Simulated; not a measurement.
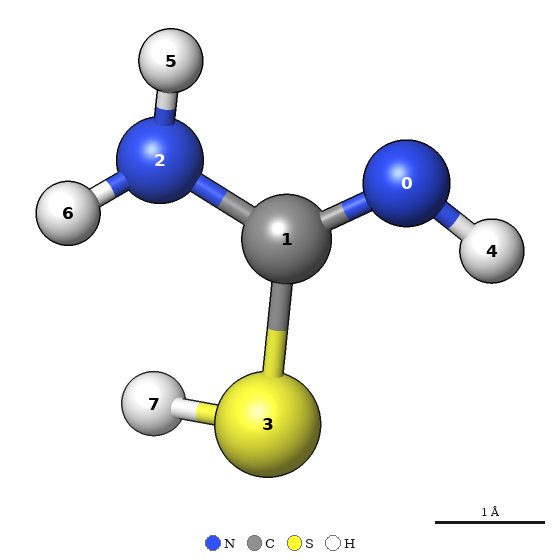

The structure as it stands in the input. Atoms are numbered from 0, in the order of the input.

Input:

```yaml
crystal:
  periodic: [false, false, false]
  atoms:
    - {symbol: N, position_ang: [-0.852949, 1.264359, -0.415787]}
    - {symbol: C, position_ang: [-0.218361, 0.203526, -0.147375]}
    - {symbol: N, position_ang: [0.928228, 0.218091, 0.603662]}
    - {symbol: S, position_ang: [-0.730503, -1.416818, -0.698660]}
    - {symbol: H, position_ang: [-1.741563, 1.077099, -0.866312]}
    - {symbol: H, position_ang: [1.264996, 1.151439, 0.789698]}
    - {symbol: H, position_ang: [1.641580, -0.446426, 0.355791]}
    - {symbol: H, position_ang: [-0.199327, -2.108371, 0.323084]}
basis:
  gaussian: {orbitals: def2-SVP}
hamiltonian: {xc: {name: r2SCAN}}
md: {timestep: 1 fs, n_steps: 20, ensemble: nvt_nose_hoover, temperature: 1500, initial_velocities: maxwell_boltzmann, seed: 417}
```

Command:

```sh
dft run in.yaml --threads 4 --pin off --events-out ev --progress --plain --max-ram 10444MiB
```

Output (its end):

```
mean field -14907.14183164 eV, -547.8273578892 hartree, gradient 2.5e-5 eV, S^2 0.000000; 1 other end points of the search recorded, 0 dependent functions left out
the calculation of the forces begins
reference -14907.14183929 eV, -547.8273581704 hartree; 20, 20 occupied and 60, 60 virtual orbitals, 939 factors
md step    20: t =    20.00 fs  T =   566.9 K  F+E_penalty+E_count = -14907.14183164 eV  E_kin = 0.439698 eV  conserved = -14906.70935454 eV  (29 SCF iters)
Total energy: -14907.14183929 eV, -547.8273581704 hartree
Atom 0 at    -0.880165     1.260721    -0.472053 Å, force     0.140418     2.055666     0.563661 eV/Å
Atom 1 at    -0.184609     0.256919    -0.209522 Å, force    -1.106028    -1.937199    -0.046854 eV/Å
Atom 2 at     0.923285     0.117958     0.609345 Å, force     1.262826    -1.662811    -3.043292 eV/Å
Atom 3 at    -0.739040    -1.398257    -0.651501 Å, force    -0.283226    -0.539446    -0.832523 eV/Å
Atom 4 at    -1.798636     1.172920    -0.915507 Å, force     0.441709    -0.570602    -0.038937 eV/Å
Atom 5 at     0.968543     0.666409     1.374515 Å, force     0.100745     2.992151     3.132053 eV/Å
Atom 6 at     1.831566     0.071773     0.127128 Å, force    -0.522502    -0.120640     0.188507 eV/Å
Atom 7 at     0.280450    -2.021935    -0.040372 Å, force    -0.033942    -0.217120     0.077385 eV/Å
Dipole moment:     0.361630    -0.073272     0.150007 e Å
```

Self-consistency was reached.

Timing: a run of the calculation behind this (8 atoms in its input) took 11 s of wall time on 4 threads of Intel Xeon 6975P-C. The host was shared, and the program was a development build.
